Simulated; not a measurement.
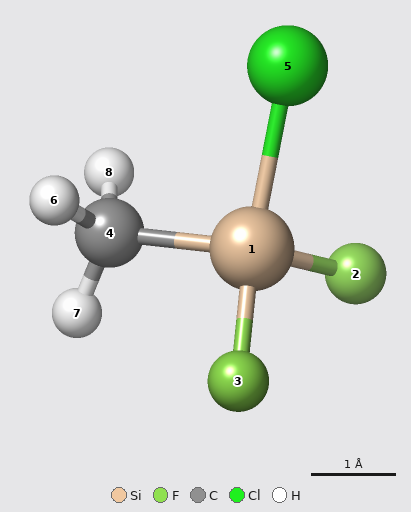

Starting structure of CH3ClF2Si. The picture is a ball-and-stick view, seen at a tilt.

It is one of the separated products of a reaction.

Method: RKS PBE0-D4/def2-TZVP.

Input
```yaml
crystal:
  periodic: [false, false, false]
  atoms:
    - {symbol: Si, position_ang: [0.146714, 0.779135, 0.520340]}
    - {symbol: F, position_ang: [1.154820, 2.003898, 0.393289]}
    - {symbol: F, position_ang: [-0.411175, 0.906834, -1.050601]}
    - {symbol: C, position_ang: [-1.492212, 0.970518, 1.352247]}
    - {symbol: Cl, position_ang: [1.180667, -0.014678, 2.333219]}
    - {symbol: H, position_ang: [-1.938107, -0.016556, 1.503498]}
    - {symbol: H, position_ang: [-2.170497, 1.565293, 0.739293]}
    - {symbol: H, position_ang: [-1.370559, 1.424154, 2.335640]}
basis:
  gaussian: {orbitals: def2-TZVP}
hamiltonian: {xc: pbe0, dispersion: d4}
relax: {f_tol: 0.005, max_steps: 200}
```

Run as
```bash
dft run in.yaml --threads 4 --pin off --events-out ev --progress --plain --max-ram 41984MiB --backend cuda --devices 0, --max-vram 37GiB
```

Where does the relaxation end?

Answer. After 8 geometry steps the energy has fallen by 1.949 eV. Largest force component: 2.4 eV/Å at the start, 0.0019 eV/Å at the end. The largest move after the best rigid fit is that of F3, 0.79 Å. Largest moves by element: F 0.79 Å, Cl 0.67 Å, Si 0.19 Å, H 0.16 Å, C 0.12 Å. Near-neighbour distances that change, for instance: Si1–Cl5 2.233 → 2.029 Å, Si1–F3 1.672 → 1.582 Å, Si1–C4 1.848 → 1.832 Å, Si1–F2 1.591 → 1.582 Å. Bond angles that change, for instance: F3–Si1–Cl5 160.8° → 107.7°, C4–Si1–Cl5 94.7° → 112.6°, F2–Si1–Cl5 92.6° → 107.7°. The run took about 15 s of wall time on a shared GPU.

Final geometry:

```xyz
8

Si    0.1225    0.9066    0.6547
F     0.8231    2.3191    0.5254
F     0.0430    0.3066   -0.8069
C    -1.5482    1.0686    1.3880
Cl    1.3422   -0.2905    1.7488
H    -2.0295    0.0915    1.4588
H    -2.1688    1.7197    0.7682
H    -1.4848    1.4971    2.3899
```

After the run, drawn alike:

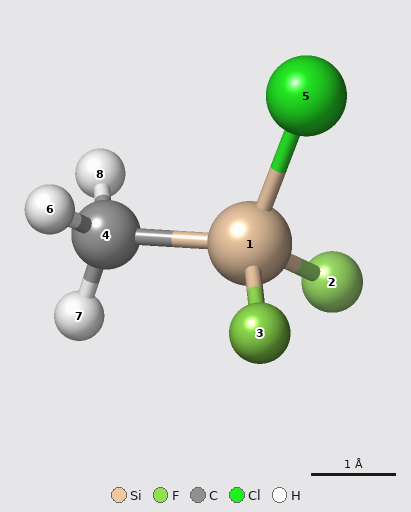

Hardware: one NVIDIA H100 GPU, with 4 threads of AMD EPYC 7R13. The host and GPU were shared with other jobs. The program was a development build.
